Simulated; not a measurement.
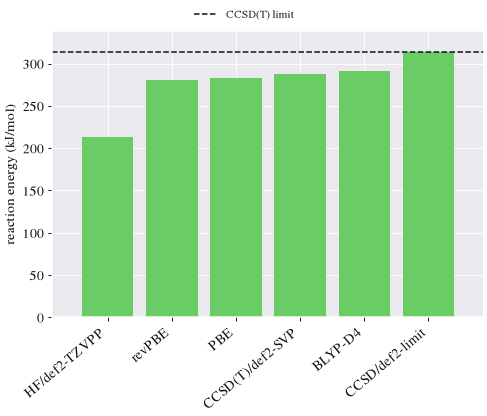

Electronic reaction energy of C₂H₇MgN (C[N](C)[MgH]) → H ([H]) [doublet] + C₂H₆MgN (C[N](C)[Mg]) [doublet] (SMILES in brackets) at several levels (functionals in def2-TZVPP unless a basis is named), isolated molecules at PBE0-D4 triple-zeta geometries, minima by their frequencies, no zero-point or thermal terms. The line is frozen-core CCSD(T) at the basis limit (MP2 extrapolated from triple and quadruple zeta, plus CCSD(T) less MP2 in a smaller set). No dispersion term is added to revPBE and PBE. The distance of CCSD(T)/def2-SVP to the limit includes basis error. The limit lies 15.4 kJ/mol from CCSD(T)/def2-TZVPP, so the line itself is uncertain by a part of that.

Q: What range do the values span, the line included?

A: From 213.1 kJ/mol (HF/def2-TZVPP) to 313.7 kJ/mol (CCSD/def2-limit).

Q: Give the values.

A:
```csv
level,kJ/mol,less CCSD(T) limit
HF/def2-TZVPP,213.1,−100.1
revPBE,280.9,−32.3
PBE,282.8,−30.5
CCSD(T)/def2-SVP,287.8,−25.4
BLYP-D4,290.7,−22.6
CCSD/def2-limit,313.7,0.4
CCSD(T) limit,313.2,0.0
```

Caveats: outer-core shells are correlated without core-valence functions, which makes the correlated values less sure.
